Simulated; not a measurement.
WS3: single-point calculation

The run: single-point calculation of WS3 (Pm-3m, 4 atoms in the cell). Method and program: DFT PBE, scalar-relativistic, plane waves, PAW, spin-polarised.

The structure was made by swapping elements on the sites of another compound; it need not be a known phase. It belongs to a series of runs on one base structure; here: Cu3Au (L1_2) type (Pm-3m, No. 221). Figures and captions count atoms from 1; the log counts them from 0 in places.

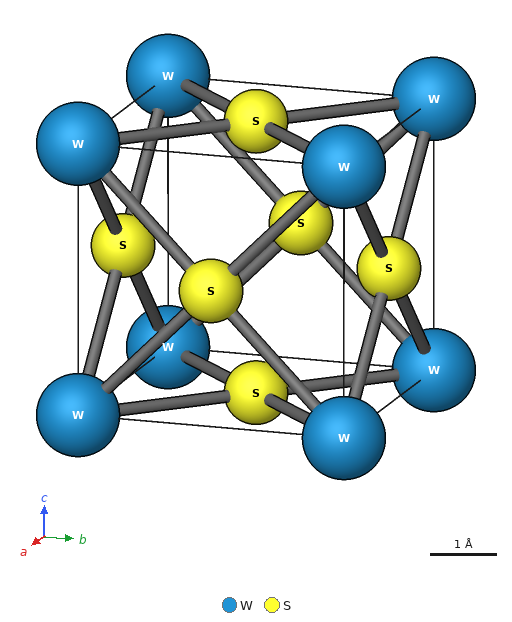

**Figure 1.** The structure as given in the input (ball-and-stick view of the cell of the calculation, seen slightly off an axis).

Input file
```yaml
crystal:
  lattice:
    - [4.2608321328, 0.0, 0.0]
    - [0.0, 4.2608321328, 0.0]
    - [0.0, 0.0, 4.2608321328]
  atoms:
    - { symbol: W, position: [0.0, 0.0, 0.0] }
    - { symbol: S, position: [0.0, 0.5, 0.5] }
    - { symbol: S, position: [0.5, 0.0, 0.5] }
    - { symbol: S, position: [0.5, 0.5, 0.0] }
basis:
  ecutwfc: 420
kpoints:
  mp_grid: { grid: [4, 4, 4] }
hamiltonian:
  xc: pbe
scf:
  occupations: { method: gaussian, width: 0.1 }
  lower_state_search: "off"
output:
  forces: true
  stress: true
  eigenvalues: true
  populations: true
magnetization:
  spin_polarized: true
```

Run on 1 thread of Arm Neoverse V2, 128 GiB of memory available, shared host.

Command:
```bash
dft run input.yaml --threads 1 --pin off --max-ram 2560MiB --backend cpu --events-out ev --progress --plain --runs-dir out
```

Log
```
band count auto-derived: 22 (N_el = 32.0; filled up to band 16; 20 by the electrons, moments and atoms)
Engine: dft, aarch64-unknown-linux-gnu
Pseudopotentials: kind: paw
Pseudopotential: W, paw, valence charge 14, recommended cutoff 420 eV (normal), W.paw
Pseudopotential: S, paw, valence charge 6, recommended cutoff 420 eV (normal), S.paw
Functional definition: PBE
  parameter kappa = 0.804
  parameter beta = 0.06672455060314922
  exchange = pbe_x(kappa = kappa, mu = beta*pi^2/3)
  correlation = pbe_c(beta = beta)
Crystal: 4 atoms, lattice volume = 77.354 Å³
Basis set: ecut = 420 eV, 1503 PW (Γ), exchange–correlation on 60×60×60 points (8 copies of the dense FFT grid, shifted against one another)
Bands: 22, of which v1, the nominal top of the filled ones, is band 16 counted from 1 (15 counted from 0)
Symmetry: 48 space group operations
Space group: Pm-3m (ITA 221), of the structure as read, at distance tolerance 4.3e-5 Å
k-points: 10 of 64
Non-local potential: W, projectors of the file, l = 0: 3, l = 1: 2, l = 2: 2, l = 3: 1
Non-local potential: S, projectors of the file, l = 0: 2, l = 1: 2, l = 2: 2
PAW form: soft (Blöchl's): semilocal exchange-correlation on the pseudo side does not see the compensation charge
PAW one-centre angular grid: W, 590 points (default); XC on 64 Gauss nodes
PAW one-centre angular grid: S, 110 points (default); XC on 64 Gauss nodes
Initial density: superposition of atomic densities (chi_scale 0.1, normalization cell, long waves kept (reshape's long-wave potential 0.00 eV rms))
Initial wavefunctions: pseudopotential atomic-orbital guess
Functional: x = pbe(κ = 0.804, μ = 0.2195149727645171), c = pbe(β = 0.06672455060314922)
SCF iter   1: F=—  HF=-13085.397266 eV  |F-HF|=—  |Δ(HF+E_count)|=         —  Δρ=1.91e-2 (↑1.91e-2 ↓1.91e-2)  dr2=3.15e0  dr2_m=0.00e0  M=0.000 μB ∫|m|=0.000 μB  β_m=0.30  ethr=3.10e-3  ⟨swp⟩=5.5  Hψ=1049  notcnv=0
preconditioner: auto → Kerker (q_TF=auto, 2.355 Å⁻¹)  [metal: Δε(μ)=0.007 eV  Ē_g=6.814 eV  σ=0.100 eV  W_gap=0.04  n_scr=18 (ndim 8)  ℏωp=20.7 eV  f_vac=0.000  D(μ)=10.30/eV (n_scr^D=170)]
spin=Collinear: Kerker preconditioning applied to the charge; magnetization (m = ρ↑ − ρ↓) channel mixes plain (no charge-response kernel on spin).
SCF iter   2: F=—  HF=-13085.294962 eV  |F-HF|=—  |Δ(HF+E_count)|=   1.02e-1  Δρ=1.48e-2 (↑1.48e-2 ↓1.48e-2)  dr2=1.34e0  dr2_m=0.00e0  M=0.000 μB ∫|m|=0.000 μB  β_m=0.25  ethr=3.10e-3  ⟨swp⟩=1.9  Hψ=351  notcnv=0  defer=6
SCF iter   3: F=—  HF=-13080.979724 eV  |F-HF|=—  |Δ(HF+E_count)|=    4.32e0  Δρ=6.53e-2 (↑6.53e-2 ↓6.21e-2)  dr2=1.16e-1  dr2_m=2.85e0  M=6.470 μB ∫|m|=6.472 μB  ethr=3.10e-3  ⟨swp⟩=1.1  Hψ=216  notcnv=0  defer=6
Mixer restart at iter 3: flushing history
SCF iter   4: F=—  HF=-13084.762398 eV  |F-HF|=—  |Δ(HF+E_count)|=         —  Δρ=2.53e-2 (↑2.51e-2 ↓2.53e-2)  dr2=2.29e-1  dr2_m=4.24e-1  M=3.671 μB ∫|m|=3.686 μB  β_m=0.25  ethr=3.63e-4  ⟨swp⟩=5.7  Hψ=4119  notcnv=0  defer=21
automatic band count: the SCF goes on with 28 bands, as 22 were too few: the levels above may hold too much charge
SCF iter   5: F=—  HF=-13084.935005 eV  |F-HF|=—  |Δ(HF+E_count)|=   1.73e-1  Δρ=2.04e-2 (↑2.04e-2 ↓2.02e-2)  dr2=5.05e-2  dr2_m=2.80e-1  M=3.526 μB ∫|m|=3.577 μB  β_m=0.62  ethr=3.63e-4  ⟨swp⟩=1.0  Hψ=720  notcnv=0  defer=26
SCF iter   6: F=—  HF=-13085.327002 eV  |F-HF|=—  |Δ(HF+E_count)|=   3.92e-1  Δρ=9.53e-3 (↑9.53e-3 ↓9.17e-3)  dr2=2.89e-1  dr2_m=3.91e-2  M=2.881 μB ∫|m|=3.211 μB  β_m=0.58  ethr=1.58e-4  ⟨swp⟩=2.1  Hψ=863  notcnv=0  defer=26
SCF iter   7: F=—  HF=-13085.343436 eV  |F-HF|=—  |Δ(HF+E_count)|=   1.64e-2  Δρ=2.57e-3 (↑2.57e-3 ↓1.37e-3)  dr2=1.38e-2  dr2_m=1.73e-3  M=2.690 μB ∫|m|=3.209 μB  β_m=0.70  ethr=1.58e-4  ⟨swp⟩=2.3  Hψ=719  notcnv=0  defer=30
SCF iter   8: F=—  HF=-13085.344544 eV  |F-HF|=—  |Δ(HF+E_count)|=   1.11e-3  Δρ=5.84e-4 (↑5.05e-4 ↓5.84e-4)  dr2=1.15e-4  dr2_m=1.85e-4  M=2.709 μB ∫|m|=3.211 μB  β_m=0.79  ethr=4.33e-5  ⟨swp⟩=1.4  Hψ=648  notcnv=0  defer=48
SCF iter   9: F=—  HF=-13085.344940 eV  |F-HF|=—  |Δ(HF+E_count)|=   3.96e-4  Δρ=3.82e-4 (↑1.94e-4 ↓3.82e-4)  dr2=1.11e-4  dr2_m=5.46e-5  M=2.717 μB ∫|m|=3.217 μB  β_m=0.90  ethr=3.61e-7  ⟨swp⟩=2.0  Hψ=699  notcnv=0  defer=48
SCF iter  10: F=—  HF=-13085.345069 eV  |F-HF|=—  |Δ(HF+E_count)|=   1.29e-4  Δρ=2.76e-4 (↑2.76e-4 ↓1.54e-4)  dr2=5.28e-5  dr2_m=3.05e-5  M=2.718 μB ∫|m|=3.227 μB  β_m=0.95  ethr=3.47e-7  ⟨swp⟩=2.0  Hψ=696  notcnv=0  defer=48
SCF iter  11: F=—  HF=-13085.345111 eV  |F-HF|=—  |Δ(HF+E_count)|=   4.13e-5  Δρ=1.61e-4 (↑1.61e-4 ↓1.57e-4)  dr2=1.18e-6  dr2_m=1.75e-5  M=2.729 μB ∫|m|=3.241 μB  β_m=0.97  ethr=1.65e-7  ⟨swp⟩=2.4  Hψ=776  notcnv=0  defer=78
SCF iter  12: F=—  HF=-13085.345148 eV  |F-HF|=—  |Δ(HF+E_count)|=   3.75e-5  Δρ=8.71e-5 (↑7.18e-5 ↓8.71e-5)  dr2=1.13e-5  dr2_m=3.43e-6  M=2.738 μB ∫|m|=3.253 μB  β_m=0.99  ethr=3.70e-9  ⟨swp⟩=2.7  Hψ=845  notcnv=0  defer=78
SCF iter  13: F=—  HF=-13085.345158 eV  |F-HF|=—  |Δ(HF+E_count)|=   9.89e-6  Δρ=2.60e-5 (↑2.60e-5 ↓2.11e-5)  dr2=2.89e-7  dr2_m=3.46e-7  M=2.747 μB ∫|m|=3.266 μB  β_m=0.99  ethr=3.70e-9  ⟨swp⟩=3.2  Hψ=962  notcnv=0  defer=78
iter 14 did not close the SCF: its close was put off for a magnetic moment that had not settled (scf_convergence_deferred on its scf_iter line)
SCF iter  14: F=-13085.345159 eV  HF=-13085.345159 eV  |F-HF|=8.57e-9  |Δ(HF+E_count)|=   4.99e-7  Δρ=4.11e-6 (↑4.11e-6 ↓3.33e-6)  dr2=5.06e-9  dr2_m=8.79e-9  M=2.746 μB ∫|m|=3.265 μB  β_m=1.00  ethr=3.13e-10  ⟨swp⟩=9.2  Hψ=2836  notcnv=0
SCF iter  15: F=-13085.345159 eV  HF=-13085.345159 eV  |F-HF|=5.46e-11  |Δ(HF+E_count)|=   1.30e-8  Δρ=7.15e-7 (↑7.15e-7 ↓5.25e-7)  dr2=6.20e-10  dr2_m=1.92e-10  M=2.746 μB ∫|m|=3.265 μB  ethr=1.58e-11  ⟨swp⟩=1.0  Hψ=1372  notcnv=0
SCF 1 converged in 15 iterations: F = -13085.345159 eV  dr2 = 6.20e-10
  greatest PAW one-centre occupation: 1.000 electrons in one spin orbital (limit 2), on the W atom at site 0 (counted from 0), in its partial waves of l = 0
```

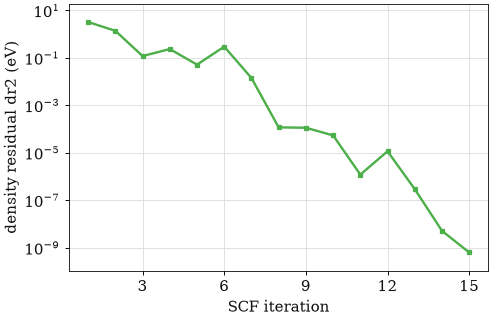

**Figure 2.** Convergence of the self-consistent field: density residual dr2 against the SCF iteration. The residual falls unevenly and jumps up by a factor of two or more 2 times on the way down.

```
SCF converged after 15 iterations
Magnetization: 2.7456 μB (17.3728 up, 14.6272 down)
Absolute magnetization: 3.2622 μB (∫|ρ↑−ρ↓|, with the PAW one-centre terms)
Spin contamination: 0.1542 ħ² per cell (⟨S²⟩ above its minimum at these occupations)
Per-site moments (μB) at R_I (Å): [(2.039859426920494, 1.2428061090226734), (0.07331016558513216, 1.2428061090226734), (0.07331016558513213, 1.2428061090226734), (0.07331016558513222, 1.2428061090226734)]
Free energy (F): -13085.345159 eV
Harris-Foulkes:  -13085.345159 eV  (|F-HF|=5.46e-11)
Internal energy: -13085.328258 eV  (E = F + TS)
E sigma→0 (E₀):  -13085.336708 eV
Entropy (-TS):   -0.016900 eV (-4.225 meV/atom)
Fermi energy:    9.780668 eV
--- Per-component energies (eV) ---
  E_band       = -201.994479
  E_kinetic    = 751.651946
  E_local      = -1283.739618  (includes V_loc(G=0)·N_el)
  E_nonlocal   = 90.763459
  E_hartree    = 434.158946
  E_xc         = -548.644282
  E_vxc        = -488.549587  (∫ρ·V_xc dr)
  E_paw        = -10363.312419  (= ΣΔE_a)
  E_vpaw       = -140.438134  (= ΣTr[D̂ρ^β])
  E_aug_tail   = -0.000063  (compensation charges beyond the density's cutoff)
  E_ewald      = -2166.206228
  E_smearing   = -0.016900  (= −TS)
  E_closure    = 0.000000  (closes the sum)
  Σ components = -13085.345159   (vs F -13085.345159, Δ=0.00e0)
--- Forces (eV/Å), atoms counted from 1 ---
  atom   1  W     -0.00000000    -0.00000000    -0.00000000
  atom   2  S      0.00000000     0.00000000    -0.00000000
  atom   3  S     -0.00000000    -0.00000000    -0.00000000
  atom   4  S      0.00000000    -0.00000000     0.00000000
  max |Σ_I F_I| component: 4.47e-30 eV/Å
--- Stress (GPa, compression-positive) ---
      -14.106597       0.000000       0.000000
        0.000000     -14.106597       0.000000
        0.000000       0.000000     -14.106597
  P = ⅓ Tr σ = -14.1066 GPa (-141.066 kbar)
--- Band table (eV; the first three rows and the last of 20) ---
  k-point 0 ↑: bands = ["-65.6989", "-29.9991", "-29.9991", "-29.9991", "-5.2837", "-1.7418", "-1.7418", "4.6586", "4.6586", "4.6586", "8.1505", "8.1505", "8.2987", "8.2987", "8.2987", "8.3351", "8.3351", "8.3351", "8.9832", "10.2008", "10.2008", "10.2008", "16.8761", "17.7453", "17.7453", "17.7453", "18.2819", "18.2819"]
  k-point 1 ↑: bands = ["-65.6988", "-30.0021", "-29.9989", "-29.9989", "-4.9121", "-2.3963", "-1.6423", "4.7364", "4.7364", "4.8926", "6.2735", "7.1458", "7.1458", "8.3139", "8.3930", "8.8880", "9.4359", "9.4359", "10.3188", "10.3188", "10.3580", "10.8514", "16.5430", "17.3798", "17.8879", "18.0720", "18.0720", "19.0060"]
  k-point 2 ↑: bands = ["-65.6988", "-30.0051", "-29.9986", "-29.9986", "-4.1797", "-3.3899", "-1.5353", "4.7963", "4.7963", "5.3724", "5.4852", "6.8618", "6.8618", "7.6463", "8.4529", "8.9008", "8.9008", "8.9066", "11.3103", "11.5204", "11.5204", "13.6590", "13.7304", "16.8220", "16.8220", "17.0345", "18.0900", "20.7224"]
  k-point 9 ↓: bands = ["-64.7431", "-28.7106", "-28.7106", "-28.7106", "-2.8132", "-2.8132", "-2.8132", "3.6921", "4.1780", "4.1780", "4.1780", "9.2260", "10.3085", "10.3085", "10.3085", "10.6932", "10.6932", "10.6932", "10.7310", "10.7310", "10.9918", "10.9918", "19.0777", "19.0777", "19.0777", "19.8168", "19.8168", "19.8168"]
--- Löwdin populations: 4 sites ---
  site symbol       q [e]    m [muB]
     0      W     13.2241     2.5031
     1      S      6.1829     0.0619
     2      S      6.1829     0.0619
     3      S      6.1829     0.0619
  spilling = 0.007103 (of n_electrons = 32.000000)
```

File populations.tsv
```
# site	symbol	l	j	q_up	q_dn
# orbitals = lowdin
# n_electrons = 32.000000
# spilling = 0.007103
0	W	0_5S	-	0.997944	0.997804
0	W	0_6S	-	0.398601	0.262961
0	W	1_5P	-	2.999180	2.998987
0	W	2_5D	-	3.467892	1.100754
1	S	0_3S	-	0.984462	0.963182
1	S	1_3P	-	2.137907	2.097306
2	S	0_3S	-	0.984462	0.963182
2	S	1_3P	-	2.137907	2.097306
3	S	0_3S	-	0.984462	0.963182
3	S	1_3P	-	2.137907	2.097306
```

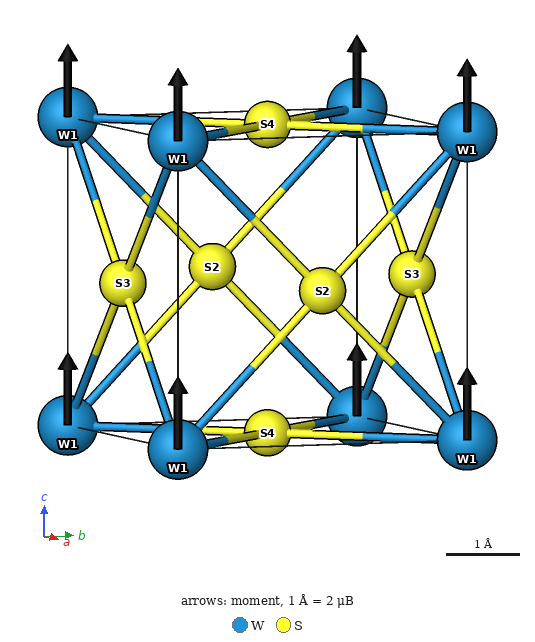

**Figure 3.** Magnetic moments of the sites as black arrows (ball-and-stick view of the cell of the calculation, seen at an oblique angle; atoms are numbered from 1 in the order of the input); small moments hardly show. The run is collinear, so the axis drawn is arbitrary. Site moments: W1 (2.04 μB); all 3 S atoms (0.07 μB). They are counted near the atoms and needn't add up to the moment of the cell.

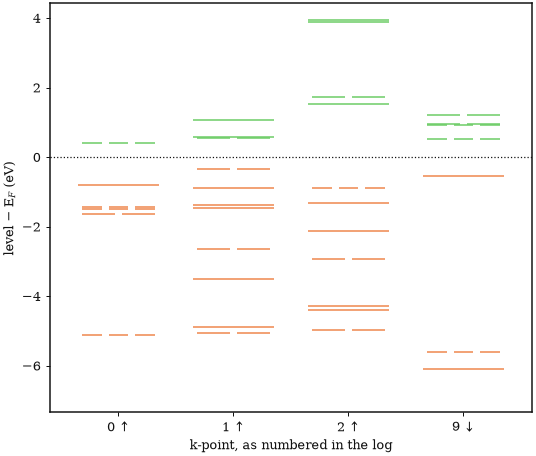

**Figure 4.** Kohn–Sham levels near the Fermi level (dotted) at the few k-points that the log prints; levels within 0.02 eV of each other stand side by side. The system is metallic on the full mesh.

Key numbers

```tsv
quantity	value
outcome	converged
space group (tolerance 0.01 Å)	Pm-3m (221)
electrons treated	32
free energy	−13085.3452 eV
Fermi energy	9.781 eV
gap on the k-point mesh	none (metallic)
net moment of the cell	2.75 μB
integrated absolute moment	3.26 μB
pressure	−14.11 GPa
largest force (length of the vector)	under 0.001 eV/Å
wall time	4.7 s
peak memory	0.32 GiB
```

Warnings of the run: spin is on but no starting moments are given. Spin–orbit coupling is left out, which matters for W. The cell is under a tension of 14.1 GPa at this level, so it is not at its equilibrium volume.
